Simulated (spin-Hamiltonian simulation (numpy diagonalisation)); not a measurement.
# EPR spectrum of trapped hydrogen

A spin Hamiltonian for a trapped hydrogen atom, solved numerically at 9.5 GHz and averaged over a powder, gives this EPR spectrum. It is a simulation with set parameters, not a fit to a sample.

```
                    parameter                   value
              electron spin S                     1/2
              g along x, y, z  2.0019, 2.0019, 2.0019
    A(¹H) along x, y, z (MHz)        1441, 1441, 1441
                     isotopes                 natural
    microwave frequency (GHz)                     9.5
line width, peak to peak (mT)                     0.8
```

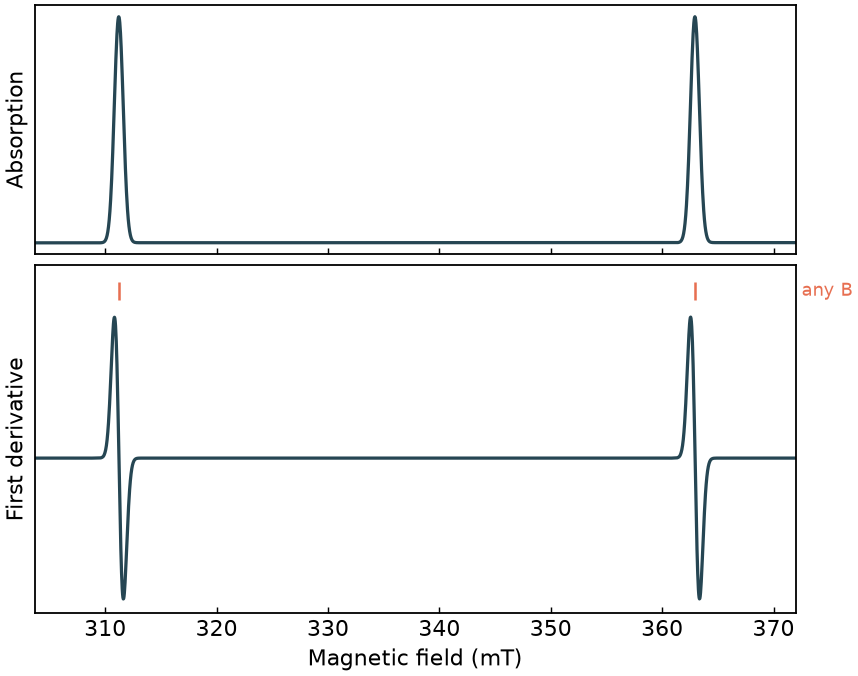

The marks above the curve show the computed positions, which hardly depend on the direction of the field, the nucleus included. There are two lines because the ¹H nucleus, with spin 1/2, has 2I + 1 = 2 orientations. The outermost centres lie at 311.2 and 363.0 mT, 51.73 mT a step, so A = g μ_B ΔB / h = 1449 MHz in size. The value put in is 1441 MHz; the formula is exact only for couplings that are small beside the microwave quantum.
